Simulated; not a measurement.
# Sn: one candidate structure

Where does Sn go from the start given, black phosphorus type (Cmce, No. 64)?

Computed with an electronic-structure code (DFT PBEsol, scalar-relativistic, plane waves, PAW, unless a step's input says otherwise).

## Step 1: Starting point

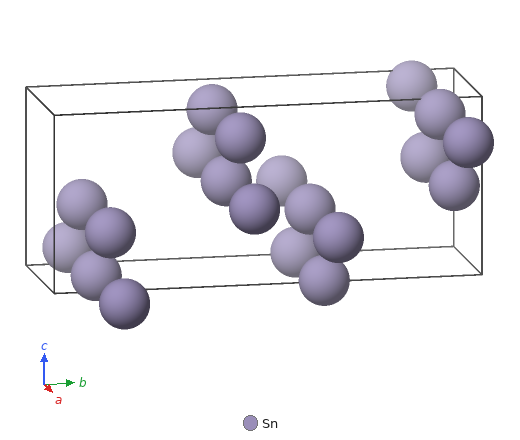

The starting structure, seen slightly off an axis (tin purple). 2×1×1 cells are drawn. The cell drawn here is the conventional one.

Structure file:

```cif
data_structure
_symmetry_space_group_name_H-M 'Cmce'
_symmetry_Int_Tables_number 64
_cell_length_a 4.1340
_cell_length_b 13.1140
_cell_length_c 5.4704
_cell_angle_alpha 90.000
_cell_angle_beta 90.000
_cell_angle_gamma 90.000
_cell_volume 296.57
loop_
_atom_site_label
_atom_site_type_symbol
_atom_site_symmetry_multiplicity
_atom_site_Wyckoff_symbol
_atom_site_fract_x
_atom_site_fract_y
_atom_site_fract_z
_atom_site_occupancy
Sn1 Sn 8 f 0.00000 0.90200 0.91000 1
```

## Step 2: Probe: one point at the start

File input.yaml:

```yaml
crystal:
  lattice:
    - [2.0670106638, -6.5569824684, 0.0]
    - [2.0670106638, 6.5569824684, 0.0]
    - [0.0, 0.0, 5.4703968022]
  atoms:
    - { symbol: Sn, position: [0.098, 0.902, 0.91] }
    - { symbol: Sn, position: [0.598, 0.402, 0.59] }
    - { symbol: Sn, position: [0.902, 0.098, 0.09] }
    - { symbol: Sn, position: [0.402, 0.598, 0.41] }
basis:
  ecutwfc: 420
kpoints:
  mp_grid: { grid: [4, 4, 4] }
hamiltonian:
  xc: pbesol
scf:
  occupations: { method: gaussian, width: 0.1 }
  lower_state_search: "off"
output:
  forces: true
  stress: true
  eigenvalues: true
```

What it wrote, shortened:

```text
[...]
SCF converged after 7 iterations
Free energy (F): -23796.498380 eV
[...]
E sigma→0 (E₀):  -23796.491115 eV
Entropy (-TS):   -0.014530 eV (-3.633 meV/atom)
Fermi energy:    6.458353 eV
[...]
--- Forces (eV/Å), atoms counted from 1 ---
  atom   1  Sn     0.00000000    -0.48449739     1.11410390
  atom   2  Sn     0.00000000    -0.48449739    -1.11410390
  atom   3  Sn     0.00000000     0.48449739    -1.11410390
  atom   4  Sn     0.00000000     0.48449739     1.11410390
[...]
--- Stress (GPa, compression-positive) ---
        6.163944       0.000000       0.000000
        0.000000       0.195573       0.000000
        0.000000       0.000000       4.029832
  P = ⅓ Tr σ = 3.4631 GPa (34.631 kbar)
--- Band table (eV; the first three rows and the last of 21) ---
[...]
```

Wall time 3 s (1 thread of an x86-64 CPU, shared host); peak memory 0.46 GiB.

The probe gives pressure 3.5 GPa, largest force 1.21 eV/Å, gap on this mesh none (metal). Stress or forces are large, so a loose relaxation on a coarse mesh comes first.

## Step 3: Coarse relaxation

Changes to input.yaml since step 2:

```diff
@@ -23 +23,6 @@
   eigenvalues: true
+relax:
+  adjacent_minimum: "off"
+  f_tol: 0.04
+  max_steps: 70
+  cell: { stress_tol: 0.4 }
```

What it wrote:

```text
Warning: RAYON_NUM_THREADS=1 ignored (pool sized by the plan → 1); use --threads N
Engine: dft, x86_64-unknown-linux-gnu
Pseudopotentials: kind: paw
Pseudopotential: Sn, paw, valence charge 14, recommended cutoff 420 eV (normal), Sn.paw
Functional definition: PBEsol
  exchange = pbesol_x
  correlation = pbesol_c
Crystal: 4 atoms, lattice volume = 148.284 Å³
Basis set: ecut = 420 eV, 2917 PW (Γ), exchange–correlation on 96×96×80 points (8 copies of the dense FFT grid, shifted against one another)
Bands: 34, of which v1, the nominal top of the filled ones, is band 28 counted from 1 (27 counted from 0)
Symmetry: 8 space group operations
Space group: Cmce (ITA 64), of the structure as read, at distance tolerance 5.3e-5 Å
k-points: 21 of 64
Non-local potential: Sn, projectors of the file, l = 0: 2, l = 1: 2, l = 2: 2, l = 3: 2
PAW form: soft (Blöchl's): semilocal exchange-correlation on the pseudo side does not see the compensation charge
PAW frozen core: Sn, regenerated for the run's functional, and the local potential with it (the file was generated under x = pbe(κ = 0.804, μ = 0.2195149727645171), c = pbe(β = 0.06672455060314922))
PAW one-centre angular grid: Sn, 590 points (default); XC on 64 Gauss nodes
Initial density: superposition of atomic densities (neutral atoms: chi_scale 0, normalization atom), corrected by the library's trained network
Initial wavefunctions: pseudopotential atomic-orbital guess
Functional: x = pbesol(κ = 0.804, μ = 0.12345679012345678), c = pbesol(β = 0.046)
SCF iter   1: F=—  HF=-23796.505417 eV  |F-HF|=—  |Δ(HF+E_count)|=         —  Δρ=3.28e-3  dr2=2.34e-2  ethr=1.77e-3  ⟨swp⟩=6.5  Hψ=3055  notcnv=0
preconditioner: auto → LDOS  [metal: Δε(μ)=0.034 eV  Ē_g=19.016 eV  σ=0.100 eV  W_gap=0.19  n_scr=32 (ndim 8)  ℏωp=22.8 eV  f_vac=0.038  D(μ)=3.00/eV (n_scr^D=12)  β→1.0]
SCF iter   2: F=—  HF=-23796.500107 eV  |F-HF|=—  |Δ(HF+E_count)|=   5.31e-3  Δρ=1.74e-3  dr2=5.44e-3  ethr=4.17e-5  ⟨swp⟩=2.0  Hψ=1549  notcnv=0  defer=12
SCF iter   3: F=—  HF=-23796.498660 eV  |F-HF|=—  |Δ(HF+E_count)|=   1.45e-3  Δρ=6.06e-4  dr2=1.14e-3  ethr=9.71e-6  ⟨swp⟩=2.0  Hψ=1285  notcnv=0  defer=12
SCF iter   4: F=—  HF=-23796.498376 eV  |F-HF|=—  |Δ(HF+E_count)|=   2.84e-4  Δρ=1.60e-4  dr2=5.13e-5  ethr=2.03e-6  ⟨swp⟩=2.0  Hψ=1257  notcnv=0  defer=12
SCF iter   5: F=—  HF=-23796.498382 eV  |F-HF|=—  |Δ(HF+E_count)|=   5.40e-6  Δρ=4.97e-5  dr2=7.61e-6  ethr=9.16e-8  ⟨swp⟩=2.0  Hψ=1285  notcnv=0  defer=12
SCF iter   6: F=—  HF=-23796.498380 eV  |F-HF|=—  |Δ(HF+E_count)|=   1.36e-6  Δρ=1.07e-5  dr2=2.16e-7  ethr=1.36e-8  ⟨swp⟩=2.3  Hψ=1283  notcnv=0  defer=12
SCF iter   7: F=-23796.498380 eV  HF=-23796.498380 eV  |F-HF|=2.67e-8  |Δ(HF+E_count)|=   1.54e-7  Δρ=3.75e-6  dr2=4.21e-8  ethr=1.79e-10  ⟨swp⟩=9.0  Hψ=2996  notcnv=0
SCF 1 converged in 7 iterations: F = -23796.498380 eV  dr2 = 4.21e-8
relax step   1: F+E_penalty+E_count = -23796.49838046 eV  Δ(F+E_penalty+E_count) = +0.000e0 eV  max|allowed force component| = 1.114e0 eV/Å  Δτ_max = 0.0000 Å  P = +3.463 GPa  Ω = 148.284 Å³  (7 SCF iters, dr2 threshold 1.00e-7 eV, accepted)
Crystal: 4 atoms, lattice volume = 151.476 Å³
Basis set: ecut = 420 eV, 2977 PW (Γ), exchange–correlation on 96×96×80 points (8 copies of the dense FFT grid, shifted against one another)
Initial density: handed on by an earlier stage of this run
Initial wavefunctions: those handed on with the density
iter 1 solved again at ethr=3.14e-4 eV; its pass at ethr=3.10e-3 eV (dr2=1.76e-1 eV) is discarded
SCF iter   1: F=—  HF=-23797.092355 eV  |F-HF|=—  |Δ(HF+E_count)|=         —  Δρ=7.39e-3  dr2=1.75e-1  ethr=3.14e-4  ⟨swp⟩=1.0  Hψ=4061  notcnv=0
preconditioner: auto → Kerker (q_TF=auto, 2.311 Å⁻¹)  [metal: Δε(μ)=0.029 eV  Ē_g=18.652 eV  σ=0.100 eV  W_gap=0.16  n_scr=32 (ndim 8)  ℏωp=22.6 eV  f_vac=0.000  D(μ)=5.31/eV (n_scr^D=44)]
SCF iter   2: F=—  HF=-23797.072747 eV  |F-HF|=—  |Δ(HF+E_count)|=   1.96e-2  Δρ=4.38e-3  dr2=7.82e-2  ethr=3.12e-4  ⟨swp⟩=1.0  Hψ=714  notcnv=0
SCF iter   3: F=—  HF=-23797.058912 eV  |F-HF|=—  |Δ(HF+E_count)|=   1.38e-2  Δρ=9.05e-4  dr2=6.08e-3  ethr=1.40e-4  ⟨swp⟩=2.0  Hψ=835  notcnv=0
SCF iter   4: F=—  HF=-23797.057986 eV  |F-HF|=—  |Δ(HF+E_count)|=   9.26e-4  Δρ=5.09e-4  dr2=8.64e-4  ethr=1.09e-5  ⟨swp⟩=2.0  Hψ=833  notcnv=0
SCF iter   5: F=—  HF=-23797.058008 eV  |F-HF|=—  |Δ(HF+E_count)|=   2.21e-5  Δρ=1.42e-4  dr2=7.84e-5  ethr=1.54e-6  ⟨swp⟩=2.7  Hψ=1231  notcnv=0
SCF iter   6: F=—  HF=-23797.058015 eV  |F-HF|=—  |Δ(HF+E_count)|=   6.60e-6  Δρ=3.98e-5  dr2=5.21e-6  ethr=1.40e-7  ⟨swp⟩=2.0  Hψ=817  notcnv=0
SCF iter   7: F=—  HF=-23797.058015 eV  |F-HF|=—  |Δ(HF+E_count)|=   5.30e-7  Δρ=1.43e-5  dr2=6.04e-7  ethr=9.31e-9  ⟨swp⟩=2.0  Hψ=909  notcnv=0
SCF iter   8: F=-23797.058015 eV  HF=-23797.058015 eV  |F-HF|=5.47e-8  |Δ(HF+E_count)|=   1.45e-8  Δρ=5.14e-6  dr2=7.51e-8  ethr=7.14e-10  ⟨swp⟩=7.5  Hψ=3033  notcnv=0
SCF 2 converged in 8 iterations: F = -23797.058015 eV  dr2 = 7.51e-8
relax step   2: F+E_penalty+E_count = -23797.05801521 eV  Δ(F+E_penalty+E_count) = -5.596e-1 eV  max|allowed force component| = 3.158e-1 eV/Å  Δτ_max = 0.1947 Å  P = -3.160 GPa  Ω = 151.476 Å³  energy of the carried Pulay correction = -5.099e-4 eV  (8 SCF iters, dr2 threshold 4.00e-7 eV, accepted)
Crystal: 4 atoms, lattice volume = 134.953 Å³
Basis set: ecut = 420 eV, 2611 PW (Γ), exchange–correlation on 96×96×80 points (8 copies of the dense FFT grid, shifted against one another)
iter 1 solved again at ethr=1.29e-4 eV; its pass at ethr=3.10e-3 eV (dr2=7.25e-2 eV) is discarded
SCF iter   1: F=—  HF=-23797.790809 eV  |F-HF|=—  |Δ(HF+E_count)|=         —  Δρ=5.02e-3  dr2=7.27e-2  ethr=1.29e-4  ⟨swp⟩=1.0  Hψ=4443  notcnv=0
preconditioner: auto → Kerker (q_TF=auto, 2.356 Å⁻¹)  [metal: Δε(μ)=0.109 eV  Ē_g=18.741 eV  σ=0.100 eV  W_gap=0.48  n_scr=26 (ndim 8)  ℏωp=23.9 eV  f_vac=0.000  D(μ)=2.90/eV (n_scr^D=12)]
SCF iter   2: F=—  HF=-23797.782563 eV  |F-HF|=—  |Δ(HF+E_count)|=   8.25e-3  Δρ=3.20e-3  dr2=3.60e-2  ethr=1.29e-4  ⟨swp⟩=1.0  Hψ=714  notcnv=0
SCF iter   3: F=—  HF=-23797.774351 eV  |F-HF|=—  |Δ(HF+E_count)|=   8.21e-3  Δρ=5.59e-4  dr2=1.50e-3  ethr=6.43e-5  ⟨swp⟩=2.0  Hψ=814  notcnv=0
SCF iter   4: F=—  HF=-23797.774161 eV  |F-HF|=—  |Δ(HF+E_count)|=   1.89e-4  Δρ=3.11e-4  dr2=2.06e-4  ethr=2.68e-6  ⟨swp⟩=2.0  Hψ=852  notcnv=0
SCF iter   5: F=—  HF=-23797.774174 eV  |F-HF|=—  |Δ(HF+E_count)|=   1.28e-5  Δρ=7.31e-5  dr2=2.03e-5  ethr=3.67e-7  ⟨swp⟩=2.9  Hψ=1334  notcnv=0
SCF iter   6: F=—  HF=-23797.774172 eV  |F-HF|=—  |Δ(HF+E_count)|=   2.13e-6  Δρ=2.12e-5  dr2=1.21e-6  ethr=3.63e-8  ⟨swp⟩=2.0  Hψ=818  notcnv=0
SCF iter   7: F=-23797.774172 eV  HF=-23797.774172 eV  |F-HF|=2.41e-8  |Δ(HF+E_count)|=   2.65e-8  Δρ=7.31e-6  dr2=1.13e-7  ethr=7.14e-10  ⟨swp⟩=7.7  Hψ=3213  notcnv=0
SCF 3 converged in 7 iterations: F = -23797.774172 eV  dr2 = 1.13e-7
relax step   3: F+E_penalty+E_count = -23797.77417213 eV  Δ(F+E_penalty+E_count) = -7.162e-1 eV  max|allowed force component| = 5.284e-1 eV/Å  Δτ_max = 0.1897 Å  P = -4.359 GPa  Ω = 134.953 Å³  energy of the carried Pulay correction = +2.254e-3 eV  (7 SCF iters, dr2 threshold 4.00e-7 eV, accepted)
[... 11 lines left out ...]
relax step   4: F+E_penalty+E_count = -23798.56227090 eV  Δ(F+E_penalty+E_count) = -7.881e-1 eV  max|allowed force component| = 2.926e-1 eV/Å  Δτ_max = 0.1942 Å  P = -2.874 GPa  Ω = 118.503 Å³  energy of the carried Pulay correction = +5.347e-3 eV  (6 SCF iters, dr2 threshold 4.00e-7 eV, accepted)
[... 11 lines left out ...]
relax step   5: F+E_penalty+E_count = -23798.81944475 eV  Δ(F+E_penalty+E_count) = -2.572e-1 eV  max|allowed force component| = 6.421e-2 eV/Å  Δτ_max = 0.0953 Å  P = -0.278 GPa  Ω = 109.539 Å³  energy of the carried Pulay correction = +7.200e-3 eV  (6 SCF iters, dr2 threshold 4.00e-7 eV, accepted)
[... 11 lines left out ...]
relax step   6: F+E_penalty+E_count = -23798.92657393 eV  Δ(F+E_penalty+E_count) = -1.071e-1 eV  max|allowed force component| = 1.703e-1 eV/Å  Δτ_max = 0.0430 Å  P = +1.385 GPa  Ω = 105.778 Å³  energy of the carried Pulay correction = +8.016e-3 eV  (6 SCF iters, dr2 threshold 4.00e-7 eV, accepted)
[... 10 lines left out ...]
relax step   7: F+E_penalty+E_count = -23798.94283317 eV  Δ(F+E_penalty+E_count) = -1.626e-2 eV  max|allowed force component| = 2.403e-2 eV/Å  Δτ_max = 0.0300 Å  P = -0.255 GPa  Ω = 108.098 Å³  energy of the carried Pulay correction = +7.510e-3 eV  (5 SCF iters, dr2 threshold 4.00e-7 eV, accepted)
[... 10 lines left out ...]
relax step   8: F+E_penalty+E_count = -23798.95034856 eV  Δ(F+E_penalty+E_count) = -7.515e-3 eV  max|allowed force component| = 2.137e-2 eV/Å  Δτ_max = 0.0082 Å  P = +0.151 GPa  Ω = 107.468 Å³  energy of the carried Pulay correction = +7.646e-3 eV  (4 SCF iters, dr2 threshold 4.00e-7 eV, accepted)
Basis set: ecut = 420 eV, 2087 PW (Γ), exchange–correlation on 90×90×72 points (8 copies of the dense FFT grid, shifted against one another)
Initial wavefunctions: pseudopotential atomic-orbital guess (no wavefunctions were taken with the density)
iter 1 solved again at ethr=6.12e-7 eV; its pass at ethr=3.10e-3 eV (dr2=3.42e-4 eV) is discarded
SCF iter   1: F=—  HF=-23798.947057 eV  |F-HF|=—  |Δ(HF+E_count)|=         —  Δρ=1.69e-4  dr2=4.43e-6  ethr=6.12e-7  ⟨swp⟩=2.7  Hψ=4515  notcnv=0
preconditioner: auto → Resta (q_TF=auto, 2.447 Å⁻¹)  ε∞=2.9  [insulator: Δε(μ)=0.217 eV  Ē_g=19.324 eV  σ=0.100 eV  W_gap=0.82  n_scr=28 (ndim 8)  ℏωp=26.8 eV  f_vac=0.000  D(μ)=1.25/eV (n_scr^D=4)  ε∞_Penn≈2.9]
SCF iter   2: F=—  HF=-23798.947068 eV  |F-HF|=—  |Δ(HF+E_count)|=   1.12e-5  Δρ=8.42e-5  dr2=1.05e-6  ethr=7.91e-9  ⟨swp⟩=2.0  Hψ=1270  notcnv=0
SCF iter   3: F=—  HF=-23798.947071 eV  |F-HF|=—  |Δ(HF+E_count)|=   2.36e-6  Δρ=1.68e-5  dr2=6.13e-8  ethr=1.88e-9  ⟨swp⟩=3.0  Hψ=1315  notcnv=0
SCF iter   4: F=-23798.947071 eV  HF=-23798.947071 eV  |F-HF|=3.35e-10  |Δ(HF+E_count)|=   1.03e-7  Δρ=1.19e-6  dr2=1.27e-9  ethr=4.57e-12  ⟨swp⟩=4.8  Hψ=3165  notcnv=0
SCF 9 converged in 4 iterations: F = -23798.947071 eV  dr2 = 1.27e-9
relax step   9: F+E_penalty+E_count = -23798.94707081 eV  Δ(F+E_penalty+E_count) = +3.278e-3 eV  max|allowed force component| = 2.162e-2 eV/Å  Δτ_max = 0.0000 Å  P = +0.127 GPa  Ω = 107.468 Å³  stress off target by 3.34e-1 GPa  SCF on the basis re-selected at this cell (its energy is not comparable with the rows above)  (4 SCF iters)
basis re-selected at this cell: Δ(F+E_penalty+E_count) = +3.278e-3 eV, ΔP = -0.024 GPa vs the last step (what re-selecting the basis moved, of the pressure what is left beyond the Pulay correction that the steps carried, after the strain that the cell walked since its last selection, with what the two solves' SCF thresholds leave and, on support functions, any second-order correction that the steps lacked; it is no measure of the basis error at this ecutwfc). The dense FFT grid was sized anew with the basis: this SCF ran on 45×45×36 points, the steps before it on 48×48×40, so part of this shift can come from that change (see relax.cell in the input reference). This SCF's stress stands 3.34e-1 GPa from its target on what of the cell is left free (relax.cell.stress_tol is 4.00e-1 GPa) and its largest allowed force component is 2.16e-2 eV/Å (relax.f_tol is 4.00e-2 eV/Å): within both
SCF converged after 4 iterations
Free energy (F): -23798.947071 eV
Harris-Foulkes:  -23798.947071 eV  (|F-HF|=3.35e-10)
Internal energy: -23798.940821 eV  (E = F + TS)
E sigma→0 (E₀):  -23798.943946 eV
Entropy (-TS):   -0.006250 eV (-1.563 meV/atom)
Fermi energy:    10.842301 eV
--- Per-component energies (eV) ---
  E_band       = -323.182530
  E_kinetic    = 747.769663
  E_local      = -3369.961587  (includes V_loc(G=0)·N_el)
  E_nonlocal   = -123.027635
  E_hartree    = 2111.667567
  E_xc         = -1518.927128
  E_vxc        = -389.738419  (∫ρ·V_xc dr)
  E_paw        = -16255.946195  (= ΣΔE_a)
  E_vpaw       = -1411.559489  (= ΣTr[D̂ρ^β])
  E_aug_tail   = -0.000002  (compensation charges beyond the density's cutoff)
  E_ewald      = -5391.654864
  E_core_change = 1.139359  (= ΣΔE_core)
  E_smearing   = -0.006250  (= −TS)
  E_closure    = -0.000000  (closes the sum)
  Σ components = -23798.947071   (vs F -23798.947071, Δ=0.00e0)
--- Forces (eV/Å), atoms counted from 1 ---
  atom   1  Sn     0.00000000     0.02161556    -0.00439269
  atom   2  Sn     0.00000000     0.02161556     0.00439269
  atom   3  Sn    -0.00000000    -0.02161556     0.00439269
  atom   4  Sn    -0.00000000    -0.02161556    -0.00439269
  max |Σ_I F_I| component: 6.94e-18 eV/Å
--- Stress (GPa, compression-positive) ---
        0.334220       0.000000       0.000000
        0.000000       0.149503       0.000000
        0.000000       0.000000      -0.103505
  P = ⅓ Tr σ = 0.1267 GPa (1.267 kbar)
--- Band table (eV; the first three rows and the last of 21) ---
  k-point 0: bands = ["-10.7305", "-10.6999", "-10.6820", "-10.6750", "-10.6722", "-10.6510", "-10.6069", "-10.5978", "-10.5746", "-10.5631", "-10.5430", "-10.5321", "-10.5163", "-10.5103", "-10.5095", "-10.4805", "-10.4494", "-10.4039", "-10.3953", "-10.3656", "-0.4757", "3.4214", "4.4178", "6.0061", "6.2834", "8.4312", "9.4282", "9.8765", "12.4408", "13.3253", "14.3593", "15.5905", "16.8070", "16.8311"]
  k-point 1: bands = ["-10.7105", "-10.6580", "-10.6565", "-10.6518", "-10.6412", "-10.6336", "-10.6149", "-10.6006", "-10.5730", "-10.5693", "-10.5598", "-10.5324", "-10.5238", "-10.5113", "-10.5012", "-10.4857", "-10.4579", "-10.4483", "-10.4381", "-10.3933", "-0.1243", "2.6720", "3.7533", "6.3621", "6.4628", "8.6859", "8.8819", "11.9693", "12.8465", "13.7344", "15.6683", "15.7704", "16.0049", "16.2492"]
  k-point 2: bands = ["-10.6638", "-10.6638", "-10.6122", "-10.6122", "-10.6028", "-10.6028", "-10.5865", "-10.5865", "-10.5846", "-10.5846", "-10.5529", "-10.5529", "-10.5414", "-10.5414", "-10.4977", "-10.4977", "-10.4793", "-10.4793", "-10.4607", "-10.4607", "0.9328", "0.9328", "4.7622", "4.7622", "7.3827", "7.3827", "12.3860", "12.3860", "14.0009", "14.0009", "14.9017", "14.9017", "14.9159", "14.9159"]
  k-point 20: bands = ["-10.6825", "-10.6825", "-10.6366", "-10.6366", "-10.5915", "-10.5915", "-10.5599", "-10.5599", "-10.5553", "-10.5553", "-10.5367", "-10.5367", "-10.5355", "-10.5355", "-10.5351", "-10.5351", "-10.5004", "-10.5004", "-10.4454", "-10.4454", "1.7533", "1.7533", "2.5374", "2.5374", "11.9712", "11.9712", "12.4439", "12.4439", "13.1775", "13.1775", "13.4838", "13.4838", "13.5079", "13.5079"]
--- Relaxed structure (8 steps of the walk, 8 accepted, 1 SCFs on fresh bases) ---
  F+E_penalty+E_count = -23798.94707081 eV   max|allowed force component| = 2.162e-2 eV/Å   (the final SCF, on the basis selected at the relaxed cell)
  cell:  # Å, volume = 107.4680 Å³
    - [1.766637800838215, -5.747686728702877, 0.0]
    - [1.766637800838215, 5.747686728702877, 0.0]
    - [0.0, 0.0, 5.291864949312037]
  atoms:
    - { symbol: Sn, position: [0.13402365424779727, 0.8659763457522026, 1.0002139923755342] }
    - { symbol: Sn, position: [0.6340236542477973, 0.3659763457522026, 0.49978600762446584] }
    - { symbol: Sn, position: [0.8659763457522026, 0.13402365424779727, -0.00021399237553419373] }
    - { symbol: Sn, position: [0.3659763457522026, 0.6340236542477973, 0.5002139923755342] }
```

It took 26 s on 1 thread of an x86-64 CPU, shared host; peak memory 0.52 GiB.

The steps of the relaxation:

```csv
step,E - E(step 1) (eV/cell),largest force component (eV/Å),pressure (GPa),volume (Å³)
1,0.0000,1.1141,3.46,148.28
2,-0.5596,0.3158,-3.16,151.48
3,-1.2758,0.5284,-4.36,134.95
4,-2.0639,0.2926,-2.87,118.50
5,-2.3211,0.0642,-0.28,109.54
6,-2.4282,0.1703,1.38,105.78
7,-2.4445,0.0240,-0.25,108.10
8,-2.4520,0.0214,0.15,107.47
9,-2.4487,0.0216,0.13,107.47
```

Step 1 is the start. Step 9 repeats the geometry before it on a plane-wave basis chosen anew for that cell, so its energy need not be comparable with the rows above.

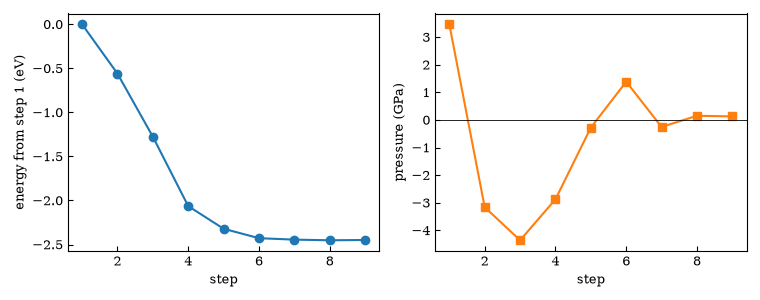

Energy and pressure along the relaxation.

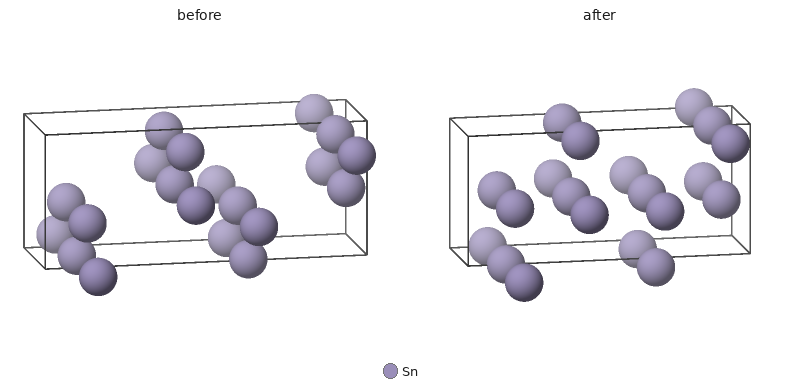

The structure before (left) and after (right) the relaxation, drawn at the same scale.

Lengths and angles in the start's conventional setting:

|  | before | after | change |
| --- | --- | --- | --- |
| a (Å) | 4.134 | 3.533 | -14.5 % |
| b (Å) | 13.114 | 11.495 | -12.3 % |
| c (Å) | 5.470 | 5.292 | -3.3 % |
| volume (Å³/atom) | 37.07 | 26.87 | -27.5 % |
| shortest distance (Å) | 2.709 | 3.081 | +13.8 % |
| space group (0.01 Å) | Cmce | Fmmm | changed |

Forces and stress were held to the start's 8 operations: a distortion of lower symmetry was not tested.

(Continued in part 2 of 3.)
